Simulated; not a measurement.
# Run report: LaNi$_{2}$P$_{2}$, geometry relaxation (part 1 of 2)

- system: LaNi$_{2}$P$_{2}$ (I4/mmm, 5 atoms in the cell)
- method: DFT PBEsol, scalar-relativistic, plane waves, PAW, no spin polarisation

The structure was built on a prototype by a generator; it need not be a known phase. It belongs to a series of runs on one base structure; here: Yb -> La on all its sites, cell and atoms relaxed. Figures and captions count atoms from 1; the log counts them from 0 in places.

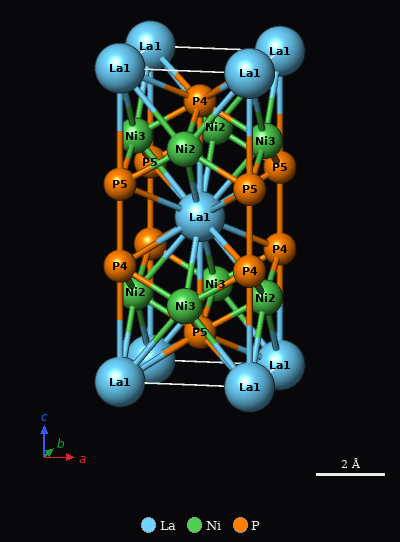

The input geometry (ball-and-stick view of the cell 2 times as large as that of the calculation, set on its symmetry axes, seen slightly off an axis; atoms are numbered from 1 in the order of the input). An atom can appear more than once, as a periodic image.

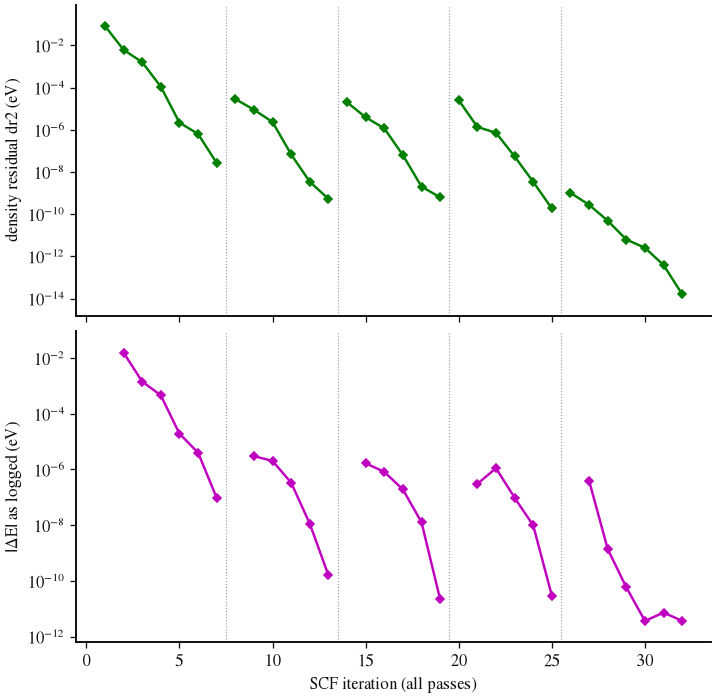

Convergence of the self-consistent field: density residual dr2 and size of the energy change against the SCF iteration. The dotted lines part the SCF passes of the relaxation: geometry steps, rejected trials and re-solves on a re-selected basis. The 5 passes take 6 to 7 iterations each, 32 in all.

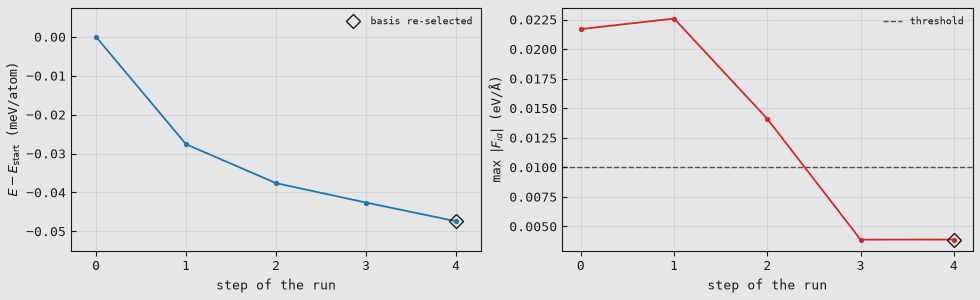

Progress of the relaxation, step by step (the first geometry is step 0 here and step 1 in the log). The energy falls by next to nothing (0.0 meV per atom) in 3 geometry steps. The largest force component goes from 0.022 to 0.0039 eV/Å. The pressure goes from 0.12 to −0.02 GPa. The atoms keep their places relative to the cell (all moves are under 0.005 Å). A last SCF at the same geometry on a re-selected plane-wave basis shifts the energy by next to nothing (0.0 meV per atom).

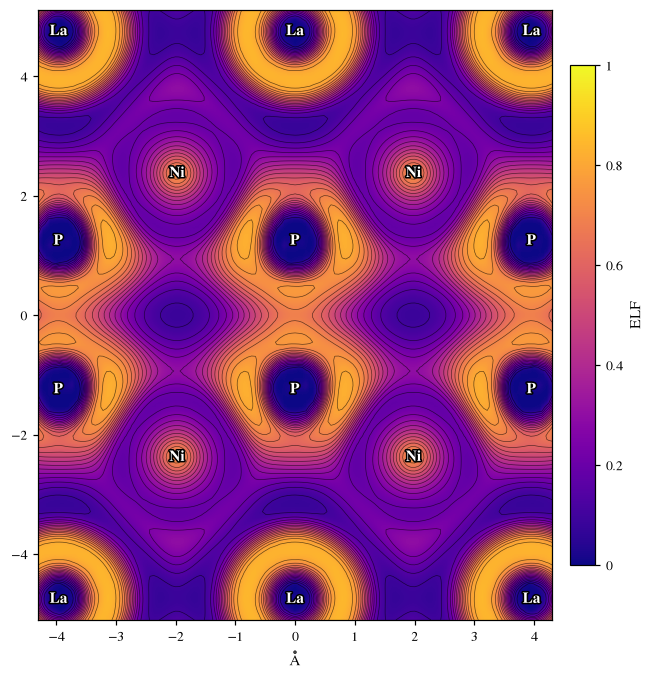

Electron localisation function on the (010) plane of the conventional cell. Atoms in the plane: La, Ni and P. Ni–P (2.28 Å): the ELF is about 0.45 at the midpoint. La–Ni (3.09 Å): the ELF is about 0.15 at the midpoint; no shared electron pair. La–P (3.51 Å): the ELF is about 0.10 at the midpoint; no shared pair; the contact is polar. The strong features right at La and Ni lie inside the PAW spheres (semicore, d or f shells) and say nothing about bonding. The fields are those of the smooth PAW valence density.

The input that produced these results follows, with the program's output.

## Input
```yaml
crystal:
  lattice:
    - [-1.9814594839, 1.9814594839, 4.7421822344]
    - [1.9814594839, -1.9814594839, 4.7421822344]
    - [1.9814594839, 1.9814594839, -4.7421822344]
  atoms:
    - { symbol: La, position: [0.0, 0.0, 0.0] }
    - { symbol: Ni, position: [0.75, 0.25, 0.5] }
    - { symbol: Ni, position: [0.25, 0.75, 0.5] }
    - { symbol: P, position: [0.369487289, 0.369487289, 0.0] }
    - { symbol: P, position: [0.630512711, 0.630512711, 0.0] }
basis:
  ecutwfc: 420
kpoints:
  mp_grid: { grid: [12, 12, 12] }
hamiltonian:
  xc: pbesol
scf:
  occupations: { method: gaussian, width: 0.05 }
output:
  forces: true
  stress: true
  eigenvalues: true
  write_density: true
  write_potential: true
  elf: true
  volumetric_format: npy
relax:
  adjacent_minimum: "off"
  f_tol: 0.01
  max_steps: 50
  cell: { stress_tol: 0.1 }
```

Launched with:
```bash
dft run input.yaml --threads 8 --pin off --max-ram 14336MiB --backend cpu --events-out ev --progress --plain --runs-dir out
```

## Output
```
Engine: dft, aarch64-unknown-linux-gnu
Pseudopotentials: kind: paw
Pseudopotential: La, paw, valence charge 11, recommended cutoff 420 eV (normal), La.paw
Pseudopotential: Ni, paw, valence charge 18, recommended cutoff 420 eV (normal), Ni.paw
Pseudopotential: P, paw, valence charge 5, recommended cutoff 420 eV (normal), P.paw
Functional definition: PBEsol
  exchange = pbesol_x
  correlation = pbesol_c
Crystal: 5 atoms, lattice volume = 74.475 Å³
Basis set: ecut = 420 eV, 1459 PW (Γ), exchange–correlation on 80×80×80 points (8 copies of the dense FFT grid, shifted against one another)
Bands: 35, of which v1, the nominal top of the filled ones, is band 29 counted from 1 (28 counted from 0)
Symmetry: 16 space group operations
Space group: I4/mmm (ITA 139), of the structure as read, at distance tolerance 4.2e-5 Å
k-points: 163 of 1728
Non-local potential: La, projectors of the file, l = 0: 3, l = 1: 2, l = 2: 2, l = 3: 3
Non-local potential: Ni, projectors of the file, l = 0: 3, l = 1: 2, l = 2: 3, l = 3: 1
Non-local potential: P, projectors of the file, l = 0: 2, l = 1: 2, l = 2: 2
PAW form: soft (Blöchl's): semilocal exchange-correlation on the pseudo side does not see the compensation charge
PAW frozen core: La, regenerated for the run's functional, and the local potential with it (the file was generated under x = pbe(κ = 0.804, μ = 0.2195149727645171), c = pbe(β = 0.06672455060314922))
PAW frozen core: Ni, regenerated for the run's functional, and the local potential with it (the file was generated under x = pbe(κ = 0.804, μ = 0.2195149727645171), c = pbe(β = 0.06672455060314922))
PAW frozen core: P, regenerated for the run's functional, and the local potential with it (the file was generated under x = pbe(κ = 0.804, μ = 0.2195149727645171), c = pbe(β = 0.06672455060314922))
PAW one-centre angular grid: La, 590 points (default); XC on 64 Gauss nodes
PAW one-centre angular grid: Ni, 590 points (default); XC on 64 Gauss nodes
PAW one-centre angular grid: P, 110 points (default); XC on 64 Gauss nodes
Initial density: superposition of atomic densities (neutral atoms: chi_scale 0, normalization atom), corrected by the library's trained network
Initial wavefunctions: pseudopotential atomic-orbital guess
Functional: x = pbesol(κ = 0.804, μ = 0.12345679012345678), c = pbesol(β = 0.046)
SCF iter   1: F=—  HF=-19256.722550 eV  |F-HF|=—  |Δ(HF+E_count)|=         —  Δρ=1.35e-2  dr2=8.28e-2  ethr=1.77e-3  ⟨swp⟩=6.1  Hψ=23493  notcnv=0
preconditioner: auto → Kerker (q_TF=auto, 2.609 Å⁻¹)  [metal: Δε(μ)=0.015 eV  Ē_g=7.887 eV  σ=0.050 eV  W_gap=0.17  n_scr=30 (ndim 8)  ℏωp=26.9 eV  f_vac=0.000  D(μ)=1.58/eV (n_scr^D=10)]
SCF iter   2: F=—  HF=-19256.706941 eV  |F-HF|=—  |Δ(HF+E_count)|=   1.56e-2  Δρ=2.58e-3  dr2=6.15e-3  ethr=1.45e-4  ⟨swp⟩=2.0  Hψ=12215  notcnv=0  defer=230
SCF iter   3: F=—  HF=-19256.705512 eV  |F-HF|=—  |Δ(HF+E_count)|=   1.43e-3  Δρ=1.15e-3  dr2=1.60e-3  ethr=1.08e-5  ⟨swp⟩=2.3  Hψ=8732  notcnv=0  defer=230
SCF iter   4: F=—  HF=-19256.705053 eV  |F-HF|=—  |Δ(HF+E_count)|=   4.59e-4  Δρ=3.80e-4  dr2=1.10e-4  ethr=2.81e-6  ⟨swp⟩=2.0  Hψ=8875  notcnv=0  defer=230
SCF iter   5: F=—  HF=-19256.705034 eV  |F-HF|=—  |Δ(HF+E_count)|=   1.93e-5  Δρ=5.67e-5  dr2=2.17e-6  ethr=1.93e-7  ⟨swp⟩=2.0  Hψ=8315  notcnv=0  defer=230
SCF iter   6: F=—  HF=-19256.705038 eV  |F-HF|=—  |Δ(HF+E_count)|=   4.03e-6  Δρ=3.01e-5  dr2=6.35e-7  ethr=3.81e-9  ⟨swp⟩=2.1  Hψ=9685  notcnv=0  defer=230
SCF iter   7: F=-19256.705037 eV  HF=-19256.705037 eV  |F-HF|=1.04e-8  |Δ(HF+E_count)|=   9.58e-8  Δρ=6.08e-6  dr2=2.65e-8  ethr=1.75e-10  ⟨swp⟩=14.2  Hψ=44667  notcnv=0
SCF 1 converged in 7 iterations: F = -19256.705037 eV  dr2 = 2.65e-8
  greatest PAW one-centre occupation: 1.001 electrons in one spin orbital (limit 2), on the Ni atom at site 2 (counted from 0), in its partial waves of l = 1
relax step   1: F+E_penalty+E_count = -19256.70503748 eV  Δ(F+E_penalty+E_count) = +0.000e0 eV  max|allowed force component| = 2.170e-2 eV/Å  Δτ_max = 0.0000 Å  P = +0.123 GPa  Ω = 74.475 Å³  (7 SCF iters, dr2 threshold 1.00e-7 eV, accepted)
Crystal: 5 atoms, lattice volume = 74.554 Å³
Initial density: handed on by an earlier stage of this run
Initial wavefunctions: those handed on with the density
iter 1 solved again at ethr=4.16e-8 eV; its pass at ethr=3.10e-3 eV (dr2=2.37e-5 eV) is discarded
SCF iter   1: F=—  HF=-19256.705180 eV  |F-HF|=—  |Δ(HF+E_count)|=         —  Δρ=1.52e-4  dr2=2.86e-5  ethr=4.16e-8  ⟨swp⟩=3.1  Hψ=34186  notcnv=0
preconditioner: auto → Kerker (q_TF=auto, 2.609 Å⁻¹)  [metal: Δε(μ)=0.007 eV  Ē_g=7.918 eV  σ=0.050 eV  W_gap=0.08  n_scr=30 (ndim 8)  ℏωp=26.9 eV  f_vac=0.000  D(μ)=1.56/eV (n_scr^D=10)]
SCF iter   2: F=—  HF=-19256.705177 eV  |F-HF|=—  |Δ(HF+E_count)|=   3.01e-6  Δρ=7.22e-5  dr2=8.91e-6  ethr=4.16e-8  ⟨swp⟩=1.0  Hψ=5709  notcnv=0
SCF iter   3: F=—  HF=-19256.705175 eV  |F-HF|=—  |Δ(HF+E_count)|=   2.02e-6  Δρ=5.43e-5  dr2=2.32e-6  ethr=1.56e-8  ⟨swp⟩=2.0  Hψ=8360  notcnv=0
iter 4 did not close the SCF: its close was put off for the readings that it lacked (scf_convergence_deferred on its scf_iter line)
SCF iter   4: F=-19256.705175 eV  HF=-19256.705175 eV  |F-HF|=2.30e-8  |Δ(HF+E_count)|=   3.34e-7  Δρ=1.03e-5  dr2=6.74e-8  ethr=4.07e-9  ⟨swp⟩=2.0  Hψ=8068  notcnv=0
iter 5 did not close the SCF: its close was put off for the readings that it lacked (scf_convergence_deferred on its scf_iter line)
SCF iter   5: F=-19256.705175 eV  HF=-19256.705175 eV  |F-HF|=2.33e-9  |Δ(HF+E_count)|=   1.13e-8  Δρ=2.05e-6  dr2=3.41e-9  ethr=1.18e-10  ⟨swp⟩=2.3  Hψ=8994  notcnv=0
SCF iter   6: F=-19256.705175 eV  HF=-19256.705175 eV  |F-HF|=2.95e-10  |Δ(HF+E_count)|=  1.60e-10  Δρ=9.08e-7  dr2=5.32e-10  ethr=5.98e-12  ⟨swp⟩=7.1  Hψ=35368  notcnv=0
SCF 2 converged in 6 iterations: F = -19256.705175 eV  dr2 = 5.32e-10
relax step   2: F+E_penalty+E_count = -19256.70517512 eV  Δ(F+E_penalty+E_count) = -1.376e-4 eV  max|allowed force component| = 2.259e-2 eV/Å  Δτ_max = 0.0006 Å  P = -0.007 GPa  Ω = 74.554 Å³  energy of the carried Pulay correction = -1.730e-5 eV  (6 SCF iters, dr2 threshold 2.40e-7 eV, accepted)
Crystal: 5 atoms, lattice volume = 74.606 Å³
iter 1 solved again at ethr=2.78e-8 eV; its pass at ethr=3.10e-3 eV (dr2=1.58e-5 eV) is discarded
SCF iter   1: F=—  HF=-19256.705228 eV  |F-HF|=—  |Δ(HF+E_count)|=         —  Δρ=1.65e-4  dr2=2.01e-5  ethr=2.78e-8  ⟨swp⟩=3.0  Hψ=32242  notcnv=0
preconditioner: auto → Kerker (q_TF=auto, 2.609 Å⁻¹)  [metal: Δε(μ)=0.009 eV  Ē_g=7.915 eV  σ=0.050 eV  W_gap=0.10  n_scr=30 (ndim 8)  ℏωp=26.8 eV  f_vac=0.000  D(μ)=1.57/eV (n_scr^D=10)]
SCF iter   2: F=—  HF=-19256.705226 eV  |F-HF|=—  |Δ(HF+E_count)|=   1.67e-6  Δρ=5.90e-5  dr2=3.89e-6  ethr=2.78e-8  ⟨swp⟩=2.0  Hψ=7846  notcnv=0
SCF iter   3: F=—  HF=-19256.705226 eV  |F-HF|=—  |Δ(HF+E_count)|=   8.18e-7  Δρ=3.43e-5  dr2=1.17e-6  ethr=6.83e-9  ⟨swp⟩=2.3  Hψ=9064  notcnv=0
SCF iter   4: F=—  HF=-19256.705225 eV  |F-HF|=—  |Δ(HF+E_count)|=   1.91e-7  Δρ=9.43e-6  dr2=6.25e-8  ethr=2.06e-9  ⟨swp⟩=2.1  Hψ=7617  notcnv=0
iter 5 did not close the SCF: its close was put off for the readings that it lacked (scf_convergence_deferred on its scf_iter line)
SCF iter   5: F=-19256.705225 eV  HF=-19256.705225 eV  |F-HF|=7.64e-10  |Δ(HF+E_count)|=   1.27e-8  Δρ=1.46e-6  dr2=2.03e-9  ethr=1.10e-10  ⟨swp⟩=2.2  Hψ=9178  notcnv=0
SCF iter   6: F=-19256.705225 eV  HF=-19256.705225 eV  |F-HF|=3.20e-10  |Δ(HF+E_count)|=  2.18e-11  Δρ=8.89e-7  dr2=6.22e-10  ethr=3.55e-12  ⟨swp⟩=6.8  Hψ=34936  notcnv=0
SCF 3 converged in 6 iterations: F = -19256.705225 eV  dr2 = 6.22e-10
relax step   3: F+E_penalty+E_count = -19256.70522536 eV  Δ(F+E_penalty+E_count) = -5.024e-5 eV  max|allowed force component| = 1.410e-2 eV/Å  Δτ_max = 0.0013 Å  P = -0.070 GPa  Ω = 74.606 Å³  energy of the carried Pulay correction = -2.860e-5 eV  (6 SCF iters, dr2 threshold 3.19e-8 eV, accepted)
Crystal: 5 atoms, lattice volume = 74.596 Å³
iter 1 solved again at ethr=4.59e-8 eV; its pass at ethr=3.10e-3 eV (dr2=2.62e-5 eV) is discarded
```

Run time: the PBEsol cell relaxation behind this (5 atoms in its input) took 20 s on 8 threads of Arm Neoverse V2, with a peak memory of 0.76 GiB. The host was shared, and the program was a development build.
